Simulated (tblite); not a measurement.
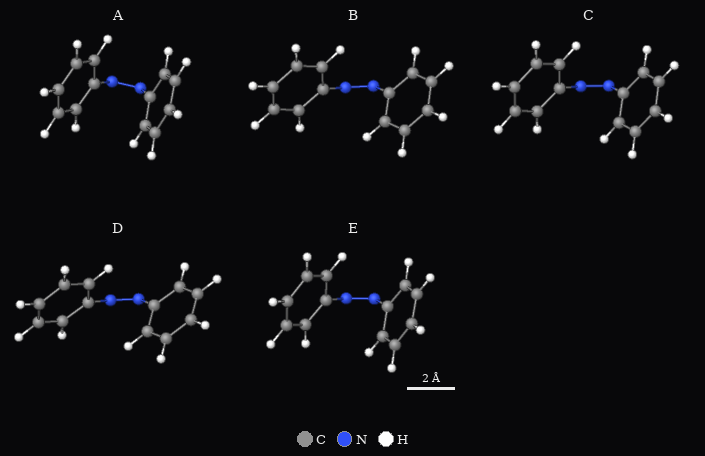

5 geometries from one relaxation of C₁₂H₁₀N₂, in shuffled order. The picture is a ball-and-stick view, seen at a tilt.

Theory: GFN2-xTB geometry optimisation, gas phase in tblite 0.8.0. 

Q: Order the frames from highest to lowest energy.

A: A, E, C, B, D. They are steps 0, 36, 54, 79, 108, at +53.7 kJ/mol, +16.1 kJ/mol, +8.98 kJ/mol, +4.01 kJ/mol relative to the last. The energy falls by 53.7 kJ/mol in 108 geometry steps. The largest moves after the best rigid fit, 1.48 Å, are those of H atoms. Largest moves by element: H 1.48 Å, C 1.03 Å, N 0.46 Å. Among the contacts that change: N–N 1.264 → 1.225 Å, C–N 1.426 → 1.388 Å, C–C 1.369 → 1.398 Å, C–H 1.107 → 1.080 Å. Among the angles between lasting bonds that change: N–N–C 115.0° → 126.0°, C–N–N 115.6° → 126.1°, C–C–C 124.0° → 119.9°. Among other motions, torsion angles change about C–N by about 35°, C–N by about 35°. The run took 1.2 s on 2 threads of Intel(R) Xeon(R) Platinum 8488C (shared host).
